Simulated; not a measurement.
**Run report: C₄H₁₀InN, single-point calculation**

The run: single-point calculation of C₄H₁₀InN, multiplicity 3, SMILES CC#[N+][InH-]([CH3])[CH3]. Method and program: UKS M06-2X/ANO-RCC-VTZP.

The geometry comes from this level: PBE0-D4/def2-TZVP.

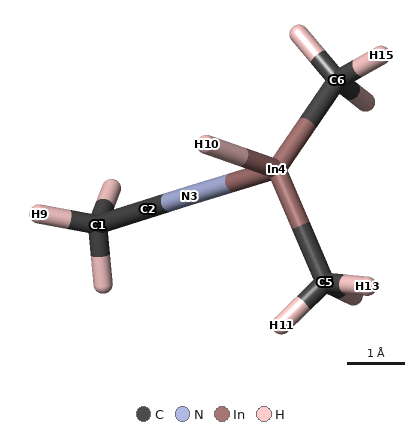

The structure (stick view, seen at a tilt; atoms are numbered from 1 in the order of the input). Sticks mark near contacts. Bond lengths as drawn: C–C 1.44 Å, C–H 1.09 Å, C–In 2.17 Å, C–N 1.15 Å, H–In 1.74 Å and In–N 2.45 Å.

The input:
```yaml
crystal:
  periodic: [false, false, false]
  atoms:
    - {symbol: C, position_ang: [0.666672, -1.719062, 2.966827]}
    - {symbol: C, position_ang: [0.545149, -0.865306, 1.807491]}
    - {symbol: N, position_ang: [0.449956, -0.187632, 0.889281]}
    - {symbol: In, position_ang: [0.212505, 1.234647, -1.089288]}
    - {symbol: C, position_ang: [0.742136, -0.313508, -2.514447]}
    - {symbol: C, position_ang: [-1.884300, 1.686695, -0.759692]}
    - {symbol: H, position_ang: [-0.296828, -1.794508, 3.472877]}
    - {symbol: H, position_ang: [0.988780, -2.715199, 2.660103]}
    - {symbol: H, position_ang: [1.401573, -1.302081, 3.656909]}
    - {symbol: H, position_ang: [1.418682, 2.393727, -0.603799]}
    - {symbol: H, position_ang: [1.741085, -0.705456, -2.313515]}
    - {symbol: H, position_ang: [0.027155, -1.138066, -2.477736]}
    - {symbol: H, position_ang: [0.738933, 0.088370, -3.530695]}
    - {symbol: H, position_ang: [-2.490838, 0.779782, -0.806473]}
    - {symbol: H, position_ang: [-2.249377, 2.374843, -1.526252]}
    - {symbol: H, position_ang: [-2.034084, 2.160053, 0.212707]}
basis:
  gaussian: {orbitals: ANO-RCC-VTZP}
magnetization: {spin_polarized: true, initial_magnetization: 2}
hamiltonian: {xc: {name: M06-2X}}
```

Hardware: 4 threads of Intel Xeon, 31 GiB of memory available, shared host.

Launch command:
```bash
dft run in.yaml --threads 4 --pin off --events-out ev --progress --plain --max-ram 11315MiB
```

The program's output:
```
Error: YAML parse error: error: line 23 column 19: hamiltonian.xc: no functional is named "M06-2X"; the names, which are not case-sensitive, are SVWN5, SPW92, PBE, PBE0, PBEsol, revPBE, revPBE0, RPBE, rPW86-PBE, HSE06, wPBEh, LC-wPBE, HISS, HF, BLYP, B3LYP, B3LYP5, BHLYP, CAM-B3LYP, r2SCAN, r2SCANh, r2SCAN0, r2SCAN50, B97, wB97, wB97X, wB97X-V, B97M-V, wB97M-V, B2PLYP, B2GP-PLYP, PBE0-DH, PBE-QIDH
  --> <input>:23:19
   |
21 |   gaussian: {orbitals: ANO-RCC-VTZP}
22 | magnetization: {spin_polarized: true, initial_magnetization: 2}
23 | hamiltonian: {xc: {name: M06-2X}}
   |                   ^ hamiltonian.xc: no functional is named "M06-2X"; the names, which are not case-sensitive, are SVWN5, SPW92, PBE, PBE0, PBEsol, revPBE, revPBE0, RPBE, rPW86-PBE, HSE06, wPBEh, LC-wPBE, HISS, HF, BLYP, B3LYP, B3LYP5, BHLYP, CAM-B3LYP, r2SCAN, r2SCANh, r2SCAN0, r2SCAN50, B97, wB97, wB97X, wB97X-V, B97M-V, wB97M-V, B2PLYP, B2GP-PLYP, PBE0-DH, PBE-QIDH
```

What the run reported:

| quantity | value |
| --- | --- |
| outcome | refused by the program |

This input holds a deliberate fault: method. The program refused the input: “YAML parse error: error: line 23 column 19: hamiltonian.xc: no functional is named "M06-2X" …”

Time and hardware: the run behind this (16 atoms in its input) lasted 0.05 s of wall time on 4 threads of Intel Xeon 6975P-C. The machine was shared with other jobs. The program was a development build.
